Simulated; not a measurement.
## Run report: SiN2H6, molecular dynamics (part 1 of 3)

The run: molecular dynamics of SiN2H6. Method and program: RKS B3LYP-D4/def2-SVP.

It belongs to a series of runs on one base structure; here: dynamics from the start. Figures and captions count atoms from 1; the log counts them from 0 in places.

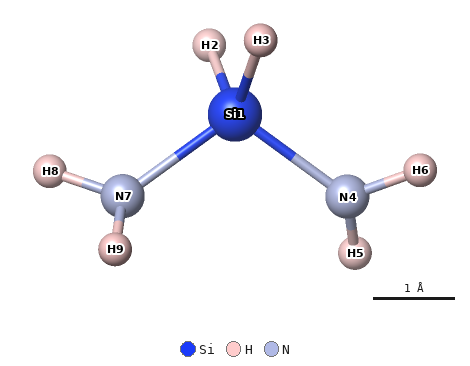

Figure 1. The input geometry (ball-and-stick view, seen on its broad side; atoms are numbered from 1 in the order of the input). Bond lengths as drawn: H–N 1.01 to 1.02 Å, H–Si 1.50 Å and N–Si 1.73 Å.

The input:
```yaml
crystal:
  periodic: [false, false, false]
  atoms:
    - { symbol: Si, position_ang: [-0.100073, 0.002944, -0.014836] }
    - { symbol: H, position_ang: [-0.189578, -0.115322, 1.476833] }
    - { symbol: H, position_ang: [1.352036, 0.130245, -0.365234] }
    - { symbol: "N", position_ang: [-0.813118, 1.391448, -0.756134] }
    - { symbol: H, position_ang: [-1.798854, 1.603557, -0.640115] }
    - { symbol: H, position_ang: [-0.265213, 2.228746, -0.923736] }
    - { symbol: "N", position_ang: [-0.944832, -1.396073, -0.576749] }
    - { symbol: H, position_ang: [-1.004941, -2.230647, -0.002824] }
    - { symbol: H, position_ang: [-1.001126, -1.614898, -1.566306] }
basis:
  gaussian: { orbitals: def2-SVP }
hamiltonian:
  xc: b3lyp
  dispersion: d4
md:
  timestep: 0.5
  n_steps: 100
  ensemble: nvt_nose_hoover
  temperature: 500.0
  initial_velocities: maxwell_boltzmann
  seed: 54661
  nose_hoover: { tau: 300.0, chain_length: 3 }
```

Run on 1 thread of Arm Neoverse N1, 24 GiB of memory available, shared host.

Run as:
```bash
dft run input.yaml --threads 1 --pin off --max-ram 2048MiB --backend cpu --events-out ev --progress --plain --runs-dir out
```

The program's output:
```
Engine: dft, aarch64-unknown-linux-gnu
Functional definition: B3LYP
  parameter a0 = 0.2
  parameter ax = 0.72
  parameter ac = 0.81
  exchange = (1 - a0 - ax)*slater_x + ax*b88_x + a0*exact_x
  correlation = (1 - ac)*vwn_rpa_c + ac*lyp_c
822 factors; integrals over basis functions are off by at most 4.9e-4 eV
mean field evaluation 1: about -10942.0030 eV, gradient 7.3e1 eV
mean field evaluation 2: about -10926.4711 eV, gradient 1.1e2 eV
mean field evaluation 4: about -10952.5151 eV, gradient 1.4e0 eV
mean field evaluation 8: about -10952.5309 eV, gradient 1.2e-2 eV
mean field -10952.53087822 eV, -402.4980858824 hartree, gradient 1.1e-5 eV, S^2 0.000000; 0 other end points of the search recorded, 0 dependent functions left out
the calculation of the forces begins
reference -10952.53112878 eV, -402.4980950904 hartree; 17, 17 occupied and 59, 59 virtual orbitals, 822 factors
md step     0: t =     0.00 fs  T =   500.0 K  F+E_penalty+E_count = -10952.75237109 eV  E_kin = 0.452410 eV  conserved = -10952.29996109 eV  (23 SCF iters)
these checks for a lower state are left out or cut short: starts, cluster_reference, orbital_swaps, neighbouring_geometries, increment
822 factors; integrals over basis functions are off by at most 4.8e-4 eV
mean field evaluation 16: about -10952.5038 eV, gradient 5.5e-3 eV
mean field -10952.51294234 eV, -402.4974267510 hartree, gradient 3.1e-5 eV, S^2 0.000000; 0 other end points of the search recorded, 0 dependent functions left out
the calculation of the forces begins
reference -10952.51319322 eV, -402.4974359707 hartree; 17, 17 occupied and 59, 59 virtual orbitals, 822 factors
md step     1: t =     0.50 fs  T =   480.8 K  F+E_penalty+E_count = -10952.73443958 eV  E_kin = 0.435001 eV  conserved = -10952.29943816 eV  (23 SCF iters, 3 dispersion substeps)
[... from here on the SCF iterations and repeated set-up lines of each step are left out, up to the last step ...]
md step     2: t =     1.00 fs  T =   431.4 K  F+E_penalty+E_count = -10952.68869245 eV  E_kin = 0.390343 eV  conserved = -10952.29834927 eV  (23 SCF iters, 3 dispersion substeps)
md step     3: t =     1.50 fs  T =   369.9 K  F+E_penalty+E_count = -10952.63187951 eV  E_kin = 0.334726 eV  conserved = -10952.29715403 eV  (23 SCF iters, 3 dispersion substeps)
md step     4: t =     2.00 fs  T =   316.4 K  F+E_penalty+E_count = -10952.58258235 eV  E_kin = 0.286266 eV  conserved = -10952.29631724 eV  (22 SCF iters, 3 dispersion substeps)
md step     5: t =     2.50 fs  T =   284.9 K  F+E_penalty+E_count = -10952.55392331 eV  E_kin = 0.257808 eV  conserved = -10952.29611792 eV  (23 SCF iters, 3 dispersion substeps)
md step     6: t =     3.00 fs  T =   279.2 K  F+E_penalty+E_count = -10952.54917708 eV  E_kin = 0.252654 eV  conserved = -10952.29652770 eV  (23 SCF iters, 3 dispersion substeps)
md step     7: t =     3.50 fs  T =   292.6 K  F+E_penalty+E_count = -10952.56205729 eV  E_kin = 0.264777 eV  conserved = -10952.29728731 eV  (23 SCF iters, 3 dispersion substeps)
md step     8: t =     4.00 fs  T =   312.3 K  F+E_penalty+E_count = -10952.58062617 eV  E_kin = 0.282544 eV  conserved = -10952.29809167 eV  (23 SCF iters, 3 dispersion substeps)
md step     9: t =     4.50 fs  T =   324.4 K  F+E_penalty+E_count = -10952.59216639 eV  E_kin = 0.293489 eV  conserved = -10952.29869127 eV  (23 SCF iters, 3 dispersion substeps)
md step    10: t =     5.00 fs  T =   318.9 K  F+E_penalty+E_count = -10952.58737158 eV  E_kin = 0.288513 eV  conserved = -10952.29887711 eV  (24 SCF iters, 3 dispersion substeps)
md step    11: t =     5.50 fs  T =   293.2 K  F+E_penalty+E_count = -10952.56378473 eV  E_kin = 0.265323 eV  conserved = -10952.29848539 eV  (24 SCF iters, 3 dispersion substeps)
md step    12: t =     6.00 fs  T =   254.9 K  F+E_penalty+E_count = -10952.52812048 eV  E_kin = 0.230598 eV  conserved = -10952.29755032 eV  (23 SCF iters, 3 dispersion substeps)
md step    13: t =     6.50 fs  T =   219.7 K  F+E_penalty+E_count = -10952.49523278 eV  E_kin = 0.198775 eV  conserved = -10952.29649083 eV  (23 SCF iters, 3 dispersion substeps)
md step    14: t =     7.00 fs  T =   204.9 K  F+E_penalty+E_count = -10952.48138112 eV  E_kin = 0.185423 eV  conserved = -10952.29599612 eV  (23 SCF iters, 3 dispersion substeps)
md step    15: t =     7.50 fs  T =   218.3 K  F+E_penalty+E_count = -10952.49394243 eV  E_kin = 0.197495 eV  conserved = -10952.29649085 eV  (23 SCF iters, 3 dispersion substeps)
md step    16: t =     8.00 fs  T =   251.6 K  F+E_penalty+E_count = -10952.52529028 eV  E_kin = 0.227630 eV  conserved = -10952.29771064 eV  (23 SCF iters, 3 dispersion substeps)
md step    17: t =     8.50 fs  T =   285.0 K  F+E_penalty+E_count = -10952.55673854 eV  E_kin = 0.257876 eV  conserved = -10952.29892125 eV  (22 SCF iters, 3 dispersion substeps)
md step    18: t =     9.00 fs  T =   298.5 K  F+E_penalty+E_count = -10952.56947976 eV  E_kin = 0.270052 eV  conserved = -10952.29949673 eV  (23 SCF iters, 3 dispersion substeps)
md step    19: t =     9.50 fs  T =   282.0 K  F+E_penalty+E_count = -10952.55429903 eV  E_kin = 0.255154 eV  conserved = -10952.29922425 eV  (23 SCF iters, 3 dispersion substeps)
md step    20: t =    10.00 fs  T =   239.8 K  F+E_penalty+E_count = -10952.51516308 eV  E_kin = 0.216980 eV  conserved = -10952.29827205 eV  (24 SCF iters, 3 dispersion substeps)
md step    21: t =    10.50 fs  T =   187.6 K  F+E_penalty+E_count = -10952.46674803 eV  E_kin = 0.169788 eV  conserved = -10952.29705801 eV  (24 SCF iters, 3 dispersion substeps)
md step    22: t =    11.00 fs  T =   145.8 K  F+E_penalty+E_count = -10952.42790028 eV  E_kin = 0.131910 eV  conserved = -10952.29609490 eV  (25 SCF iters, 3 dispersion substeps)
md step    23: t =    11.50 fs  T =   130.4 K  F+E_penalty+E_count = -10952.41362881 eV  E_kin = 0.117969 eV  conserved = -10952.29577115 eV  (25 SCF iters, 3 dispersion substeps)
md step    24: t =    12.00 fs  T =   147.0 K  F+E_penalty+E_count = -10952.42907848 eV  E_kin = 0.133040 eV  conserved = -10952.29615686 eV  (24 SCF iters, 3 dispersion substeps)
md step    25: t =    12.50 fs  T =   189.5 K  F+E_penalty+E_count = -10952.46833635 eV  E_kin = 0.171446 eV  conserved = -10952.29701800 eV  (24 SCF iters, 3 dispersion substeps)
md step    26: t =    13.00 fs  T =   243.2 K  F+E_penalty+E_count = -10952.51790828 eV  E_kin = 0.220036 eV  conserved = -10952.29801234 eV  (24 SCF iters, 3 dispersion substeps)
md step    27: t =    13.50 fs  T =   291.1 K  F+E_penalty+E_count = -10952.56209118 eV  E_kin = 0.263403 eV  conserved = -10952.29884459 eV  (24 SCF iters, 3 dispersion substeps)
md step    28: t =    14.00 fs  T =   319.2 K  F+E_penalty+E_count = -10952.58787303 eV  E_kin = 0.288775 eV  conserved = -10952.29927363 eV  (23 SCF iters, 3 dispersion substeps)
md step    29: t =    14.50 fs  T =   320.6 K  F+E_penalty+E_count = -10952.58894356 eV  E_kin = 0.290045 eV  conserved = -10952.29909460 eV  (23 SCF iters, 3 dispersion substeps)
md step    30: t =    15.00 fs  T =   299.2 K  F+E_penalty+E_count = -10952.56876923 eV  E_kin = 0.270730 eV  conserved = -10952.29825591 eV  (23 SCF iters, 3 dispersion substeps)
md step    31: t =    15.50 fs  T =   269.7 K  F+E_penalty+E_count = -10952.54088687 eV  E_kin = 0.244040 eV  conserved = -10952.29708256 eV  (24 SCF iters, 3 dispersion substeps)
md step    32: t =    16.00 fs  T =   251.4 K  F+E_penalty+E_count = -10952.52347778 eV  E_kin = 0.227460 eV  conserved = -10952.29627167 eV  (24 SCF iters, 3 dispersion substeps)
md step    33: t =    16.50 fs  T =   257.1 K  F+E_penalty+E_count = -10952.52880766 eV  E_kin = 0.232668 eV  conserved = -10952.29641269 eV  (24 SCF iters, 3 dispersion substeps)
md step    34: t =    17.00 fs  T =   284.6 K  F+E_penalty+E_count = -10952.55463189 eV  E_kin = 0.257494 eV  conserved = -10952.29743079 eV  (23 SCF iters, 3 dispersion substeps)
md step    35: t =    17.50 fs  T =   317.2 K  F+E_penalty+E_count = -10952.58535581 eV  E_kin = 0.287032 eV  conserved = -10952.29863999 eV  (23 SCF iters, 3 dispersion substeps)
md step    36: t =    18.00 fs  T =   335.1 K  F+E_penalty+E_count = -10952.60221816 eV  E_kin = 0.303238 eV  conserved = -10952.29932267 eV  (23 SCF iters, 3 dispersion substeps)
md step    37: t =    18.50 fs  T =   326.6 K  F+E_penalty+E_count = -10952.59428032 eV  E_kin = 0.295486 eV  conserved = -10952.29916317 eV  (23 SCF iters, 3 dispersion substeps)
md step    38: t =    19.00 fs  T =   293.6 K  F+E_penalty+E_count = -10952.56357888 eV  E_kin = 0.265680 eV  conserved = -10952.29829348 eV  (23 SCF iters, 3 dispersion substeps)
md step    39: t =    19.50 fs  T =   250.4 K  F+E_penalty+E_count = -10952.52327112 eV  E_kin = 0.226528 eV  conserved = -10952.29716079 eV  (24 SCF iters, 3 dispersion substeps)
md step    40: t =    20.00 fs  T =   215.3 K  F+E_penalty+E_count = -10952.49072008 eV  E_kin = 0.194838 eV  conserved = -10952.29632021 eV  (24 SCF iters, 3 dispersion substeps)
md step    41: t =    20.50 fs  T =   202.5 K  F+E_penalty+E_count = -10952.47892249 eV  E_kin = 0.183234 eV  conserved = -10952.29614597 eV  (24 SCF iters, 3 dispersion substeps)
md step    42: t =    21.00 fs  T =   215.0 K  F+E_penalty+E_count = -10952.49071391 eV  E_kin = 0.194565 eV  conserved = -10952.29662614 eV  (24 SCF iters, 3 dispersion substeps)
md step    43: t =    21.50 fs  T =   245.1 K  F+E_penalty+E_count = -10952.51874581 eV  E_kin = 0.221797 eV  conserved = -10952.29744804 eV  (23 SCF iters, 3 dispersion substeps)
md step    44: t =    22.00 fs  T =   278.9 K  F+E_penalty+E_count = -10952.55007734 eV  E_kin = 0.252333 eV  conserved = -10952.29826934 eV  (24 SCF iters, 3 dispersion substeps)
md step    45: t =    22.50 fs  T =   302.0 K  F+E_penalty+E_count = -10952.57153837 eV  E_kin = 0.273216 eV  conserved = -10952.29887684 eV  (23 SCF iters, 3 dispersion substeps)
md step    46: t =    23.00 fs  T =   303.8 K  F+E_penalty+E_count = -10952.57339974 eV  E_kin = 0.274841 eV  conserved = -10952.29914391 eV  (23 SCF iters, 3 dispersion substeps)
md step    47: t =    23.50 fs  T =   280.0 K  F+E_penalty+E_count = -10952.55167179 eV  E_kin = 0.253339 eV  conserved = -10952.29894841 eV  (23 SCF iters, 3 dispersion substeps)
md step    48: t =    24.00 fs  T =   234.8 K  F+E_penalty+E_count = -10952.50999008 eV  E_kin = 0.212408 eV  conserved = -10952.29822512 eV  (23 SCF iters, 3 dispersion substeps)
md step    49: t =    24.50 fs  T =   180.9 K  F+E_penalty+E_count = -10952.46020627 eV  E_kin = 0.163711 eV  conserved = -10952.29716184 eV  (23 SCF iters, 3 dispersion substeps)
md step    50: t =    25.00 fs  T =   136.5 K  F+E_penalty+E_count = -10952.41906591 eV  E_kin = 0.123475 eV  conserved = -10952.29627516 eV  (23 SCF iters, 3 dispersion substeps)
md step    51: t =    25.50 fs  T =   115.8 K  F+E_penalty+E_count = -10952.40023641 eV  E_kin = 0.104818 eV  conserved = -10952.29611709 eV  (24 SCF iters, 3 dispersion substeps)
md step    52: t =    26.00 fs  T =   121.7 K  F+E_penalty+E_count = -10952.40617763 eV  E_kin = 0.110102 eV  conserved = -10952.29678891 eV  (23 SCF iters, 3 dispersion substeps)
md step    53: t =    26.50 fs  T =   143.2 K  F+E_penalty+E_count = -10952.42671194 eV  E_kin = 0.129613 eV  conserved = -10952.29782921 eV  (23 SCF iters, 3 dispersion substeps)
md step    54: t =    27.00 fs  T =   163.6 K  F+E_penalty+E_count = -10952.44585596 eV  E_kin = 0.148000 eV  conserved = -10952.29860525 eV  (23 SCF iters, 3 dispersion substeps)
md step    55: t =    27.50 fs  T =   169.6 K  F+E_penalty+E_count = -10952.45142459 eV  E_kin = 0.153465 eV  conserved = -10952.29873043 eV  (23 SCF iters, 3 dispersion substeps)
md step    56: t =    28.00 fs  T =   158.9 K  F+E_penalty+E_count = -10952.44116085 eV  E_kin = 0.143757 eV  conserved = -10952.29819777 eV  (23 SCF iters, 3 dispersion substeps)
md step    57: t =    28.50 fs  T =   139.8 K  F+E_penalty+E_count = -10952.42300794 eV  E_kin = 0.126499 eV  conserved = -10952.29732270 eV  (23 SCF iters, 3 dispersion substeps)
md step    58: t =    29.00 fs  T =   126.5 K  F+E_penalty+E_count = -10952.41025194 eV  E_kin = 0.114494 eV  conserved = -10952.29659099 eV  (24 SCF iters, 3 dispersion substeps)
md step    59: t =    29.50 fs  T =   131.0 K  F+E_penalty+E_count = -10952.41405897 eV  E_kin = 0.118516 eV  conserved = -10952.29639478 eV  (23 SCF iters, 3 dispersion substeps)
md step    60: t =    30.00 fs  T =   156.4 K  F+E_penalty+E_count = -10952.43747513 eV  E_kin = 0.141556 eV  conserved = -10952.29679216 eV  (24 SCF iters, 3 dispersion substeps)
md step    61: t =    30.50 fs  T =   196.5 K  F+E_penalty+E_count = -10952.47439893 eV  E_kin = 0.177774 eV  conserved = -10952.29752495 eV  (24 SCF iters, 3 dispersion substeps)
md step    62: t =    31.00 fs  T =   238.7 K  F+E_penalty+E_count = -10952.51333725 eV  E_kin = 0.216010 eV  conserved = -10952.29826188 eV  (23 SCF iters, 3 dispersion substeps)
md step    63: t =    31.50 fs  T =   270.4 K  F+E_penalty+E_count = -10952.54250193 eV  E_kin = 0.244685 eV  conserved = -10952.29879157 eV  (23 SCF iters, 3 dispersion substeps)
md step    64: t =    32.00 fs  T =   282.3 K  F+E_penalty+E_count = -10952.55338551 eV  E_kin = 0.255397 eV  conserved = -10952.29900767 eV  (24 SCF iters, 3 dispersion substeps)
md step    65: t =    32.50 fs  T =   270.8 K  F+E_penalty+E_count = -10952.54274596 eV  E_kin = 0.244994 eV  conserved = -10952.29881644 eV  (24 SCF iters, 3 dispersion substeps)
md step    66: t =    33.00 fs  T =   239.9 K  F+E_penalty+E_count = -10952.51412526 eV  E_kin = 0.217084 eV  conserved = -10952.29814720 eV  (24 SCF iters, 3 dispersion substeps)
md step    67: t =    33.50 fs  T =   201.8 K  F+E_penalty+E_count = -10952.47859416 eV  E_kin = 0.182613 eV  conserved = -10952.29712483 eV  (24 SCF iters, 3 dispersion substeps)
md step    68: t =    34.00 fs  T =   173.9 K  F+E_penalty+E_count = -10952.45234219 eV  E_kin = 0.157314 eV  conserved = -10952.29620364 eV  (24 SCF iters, 3 dispersion substeps)
md step    69: t =    34.50 fs  T =   171.1 K  F+E_penalty+E_count = -10952.44953814 eV  E_kin = 0.154775 eV  conserved = -10952.29596916 eV  (24 SCF iters, 3 dispersion substeps)
md step    70: t =    35.00 fs  T =   197.0 K  F+E_penalty+E_count = -10952.47365987 eV  E_kin = 0.178249 eV  conserved = -10952.29664962 eV  (24 SCF iters, 3 dispersion substeps)
md step    71: t =    35.50 fs  T =   240.6 K  F+E_penalty+E_count = -10952.51426162 eV  E_kin = 0.217671 eV  conserved = -10952.29786849 eV  (23 SCF iters, 3 dispersion substeps)
md step    72: t =    36.00 fs  T =   281.8 K  F+E_penalty+E_count = -10952.55261676 eV  E_kin = 0.255003 eV  conserved = -10952.29894004 eV  (24 SCF iters, 3 dispersion substeps)
md step    73: t =    36.50 fs  T =   303.0 K  F+E_penalty+E_count = -10952.57209889 eV  E_kin = 0.274145 eV  conserved = -10952.29933376 eV  (24 SCF iters, 3 dispersion substeps)
md step    74: t =    37.00 fs  T =   297.3 K  F+E_penalty+E_count = -10952.56645931 eV  E_kin = 0.268990 eV  conserved = -10952.29890613 eV  (24 SCF iters, 3 dispersion substeps)
md step    75: t =    37.50 fs  T =   271.6 K  F+E_penalty+E_count = -10952.54215850 eV  E_kin = 0.245729 eV  conserved = -10952.29792068 eV  (24 SCF iters, 3 dispersion substeps)
md step    76: t =    38.00 fs  T =   241.9 K  F+E_penalty+E_count = -10952.51427347 eV  E_kin = 0.218880 eV  conserved = -10952.29693366 eV  (24 SCF iters, 3 dispersion substeps)
md step    77: t =    38.50 fs  T =   224.4 K  F+E_penalty+E_count = -10952.49794695 eV  E_kin = 0.203040 eV  conserved = -10952.29649225 eV  (24 SCF iters, 3 dispersion substeps)
md step    78: t =    39.00 fs  T =   226.5 K  F+E_penalty+E_count = -10952.50008793 eV  E_kin = 0.204950 eV  conserved = -10952.29676799 eV  (24 SCF iters, 3 dispersion substeps)
md step    79: t =    39.50 fs  T =   244.1 K  F+E_penalty+E_count = -10952.51664277 eV  E_kin = 0.220833 eV  conserved = -10952.29748723 eV  (24 SCF iters, 3 dispersion substeps)
md step    80: t =    40.00 fs  T =   265.2 K  F+E_penalty+E_count = -10952.53649602 eV  E_kin = 0.240000 eV  conserved = -10952.29822539 eV  (23 SCF iters, 3 dispersion substeps)
md step    81: t =    40.50 fs  T =   277.4 K  F+E_penalty+E_count = -10952.54790612 eV  E_kin = 0.250990 eV  conserved = -10952.29870123 eV  (24 SCF iters, 3 dispersion substeps)
md step    82: t =    41.00 fs  T =   272.0 K  F+E_penalty+E_count = -10952.54312403 eV  E_kin = 0.246152 eV  conserved = -10952.29881399 eV  (23 SCF iters, 3 dispersion substeps)
md step    83: t =    41.50 fs  T =   247.3 K  F+E_penalty+E_count = -10952.52035989 eV  E_kin = 0.223730 eV  conserved = -10952.29852628 eV  (24 SCF iters, 3 dispersion substeps)
md step    84: t =    42.00 fs  T =   208.4 K  F+E_penalty+E_count = -10952.48447879 eV  E_kin = 0.188589 eV  conserved = -10952.29783504 eV  (24 SCF iters, 3 dispersion substeps)
md step    85: t =    42.50 fs  T =   167.8 K  F+E_penalty+E_count = -10952.44675715 eV  E_kin = 0.151847 eV  conserved = -10952.29689536 eV  (23 SCF iters, 3 dispersion substeps)
md step    86: t =    43.00 fs  T =   141.4 K  F+E_penalty+E_count = -10952.42205318 eV  E_kin = 0.127952 eV  conserved = -10952.29612076 eV  (23 SCF iters, 3 dispersion substeps)
md step    87: t =    43.50 fs  T =   141.8 K  F+E_penalty+E_count = -10952.42229906 eV  E_kin = 0.128347 eV  conserved = -10952.29600321 eV  (24 SCF iters, 3 dispersion substeps)
md step    88: t =    44.00 fs  T =   170.8 K  F+E_penalty+E_count = -10952.44917975 eV  E_kin = 0.154556 eV  conserved = -10952.29670964 eV  (23 SCF iters, 3 dispersion substeps)
md step    89: t =    44.50 fs  T =   216.6 K  F+E_penalty+E_count = -10952.49176074 eV  E_kin = 0.195996 eV  conserved = -10952.29789517 eV  (23 SCF iters, 3 dispersion substeps)
md step    90: t =    45.00 fs  T =   259.6 K  F+E_penalty+E_count = -10952.53166615 eV  E_kin = 0.234893 eV  conserved = -10952.29895967 eV  (23 SCF iters, 3 dispersion substeps)
md step    91: t =    45.50 fs  T =   281.9 K  F+E_penalty+E_count = -10952.55220991 eV  E_kin = 0.255032 eV  conserved = -10952.29942719 eV  (23 SCF iters, 3 dispersion substeps)
md step    92: t =    46.00 fs  T =   275.3 K  F+E_penalty+E_count = -10952.54589217 eV  E_kin = 0.249085 eV  conserved = -10952.29912344 eV  (23 SCF iters, 3 dispersion substeps)
md step    93: t =    46.50 fs  T =   244.7 K  F+E_penalty+E_count = -10952.51722588 eV  E_kin = 0.221398 eV  conserved = -10952.29820577 eV  (23 SCF iters, 3 dispersion substeps)
md step    94: t =    47.00 fs  T =   205.1 K  F+E_penalty+E_count = -10952.48025182 eV  E_kin = 0.185560 eV  conserved = -10952.29712452 eV  (23 SCF iters, 3 dispersion substeps)
md step    95: t =    47.50 fs  T =   174.2 K  F+E_penalty+E_count = -10952.45155106 eV  E_kin = 0.157609 eV  conserved = -10952.29642122 eV  (24 SCF iters, 3 dispersion substeps)
md step    96: t =    48.00 fs  T =   163.7 K  F+E_penalty+E_count = -10952.44200509 eV  E_kin = 0.148141 eV  conserved = -10952.29638541 eV  (24 SCF iters, 3 dispersion substeps)
md step    97: t =    48.50 fs  T =   174.7 K  F+E_penalty+E_count = -10952.45234935 eV  E_kin = 0.158033 eV  conserved = -10952.29687995 eV  (24 SCF iters, 3 dispersion substeps)
md step    98: t =    49.00 fs  T =   199.0 K  F+E_penalty+E_count = -10952.47501864 eV  E_kin = 0.180095 eV  conserved = -10952.29753546 eV  (23 SCF iters, 3 dispersion substeps)
```

Run time: the B3LYP-D4/def2-SVP dynamics run behind this (9 atoms in its input) took 5.6 min on one thread of Arm Neoverse N1. The machine was shared, and the program was a development build.
